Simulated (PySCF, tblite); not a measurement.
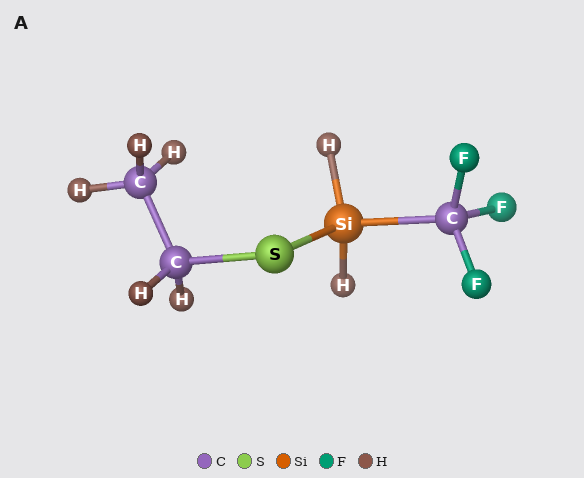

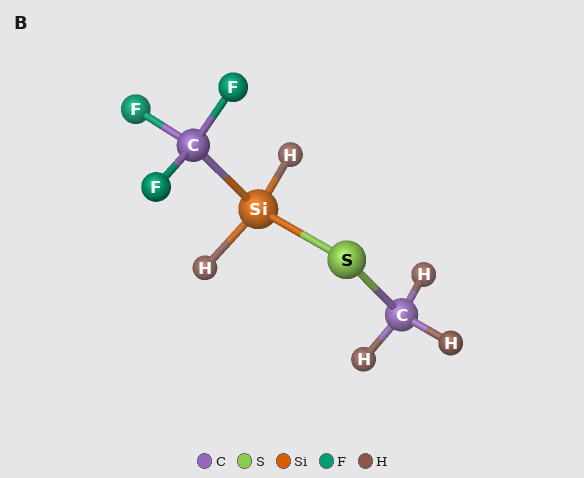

Two related species, optimised with GFN2-xTB; properties computed with PySCF 2.14.0. Both: charge 0, singlet.

Question. Identify both.

Answer. A is C3H7F3SSi (CCS[SiH2]C(F)(F)F), B is C2H5F3SSi (CS[SiH2]C(F)(F)F).

Compare them. With CAM-B3LYP/def2-SVPD: dipole moment (D), HOMO–LUMO gap (eV), HOMO energy (Kohn–Sham orbital) (eV), lowest vertical singlet excitation (eV), mean static polarisability (bohr³). With PBE0/pcSseg-1: shielding of Si (ppm), Hirshfeld charge of Si (e), IAO charge of Si (e). With GFN2-xTB: mean Si–C length (Å), mean Si–H length (Å), mean Si–S length (Å).

| quantity | A | B |
| --- | --- | --- |
| dipole moment (D) | 4.32 | 4.03 |
| HOMO–LUMO gap (eV) | 9.09 | 9.10 |
| HOMO energy (Kohn–Sham orbital) (eV) | −8.70 | −8.73 |
| lowest vertical singlet excitation (eV) | 5.47 | 5.47 |
| mean static polarisability (bohr³) | 86.4 | 74.5 |
| shielding of Si (ppm) | 382.2 | 378.9 |
| Hirshfeld charge of Si (e) | 0.29 | 0.30 |
| IAO charge of Si (e) | 0.66 | 0.67 |
| mean Si–C length (Å) | 1.933 | 1.933 |
| mean Si–H length (Å) | 1.458 | 1.458 |
| mean Si–S length (Å) | 2.114 | 2.117 |

Each is one conformer, and GFN2-xTB frequency runs at these geometries show minima.

The geometry is semi-empirical. Around Si such bond lengths and angles can be off by a tenth of an ångström or more and by several degrees, and values that hang on the shape move with them.

Wall time of the runs with 12 to 15 atoms in the input: PBE0/pcSseg-1 NMR shielding in PySCF (2 runs), 30 to 46 s each; TDDFT CAM-B3LYP/def2-SVPD in PySCF (2 runs), 71 s to 1.7 min each. They ran on one thread of Arm Neoverse N1. The hosts were shared with other jobs, which can slow a run.
